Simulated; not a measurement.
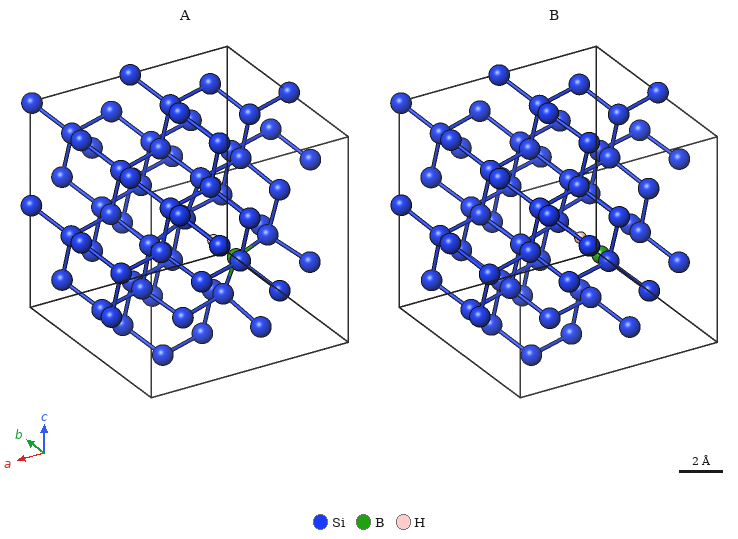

Two geometries of a defect cell of composition Si63BH (cell charge −1), drawn at one scale. One is the start of a relaxation, the other its converged end. The picture is a ball-and-stick view of the cell of the calculation (origin shifted), seen from a free direction.

Computed with an electronic-structure code, DFT, PBEsol, PAW, plane waves. Set-up: plane-wave cutoff 420 eV; k-point mesh 1 × 1 × 1; mesh shifted by (0.25, 0.25, 0.25); collinear spin; atoms relaxed in a fixed cell; force threshold 0.03 eV/Å; at most 80 steps.

> Which of the two is the end point?

Structure A is the relaxed one. Over 5 geometry steps the energy falls by 2.613 eV per cell of the calculation. Largest force component: 4.1 eV/Å at the start, 0.013 eV/Å at the end. A Si atom moves most: 0.25 Å along [1 1 1]. By element the largest moves are Si 0.25 Å, B 0.24 Å, H 0.16 Å. The cell doesn't change. Near-neighbour distances that change, for instance: B–Si 2.529 → 3.019 Å, H–Si 1.282 → 1.685 Å, B–Si 2.350 → 2.054 Å, B–Si 2.301 → 2.054 Å. Bond angles that change, for instance: Si–Si–Si 107.8° → 100.2°, Si–Si–H 109.2° → 101.6°, Si–Si–Si 107.1° → 100.1°.

Limits of the set-up: the cell is charged, on a uniform background, and energies carry no finite-size correction.

The PBEsol relaxation behind this (65 atoms in its input) took 97 s of wall time on 7 threads of Arm Neoverse V2. Command: `dft run in.yaml --threads 7 --pin off --max-ram 26600MiB --runs-dir r --events-out ev --progress --plain`. The host was shared with other jobs. The program was a development build.
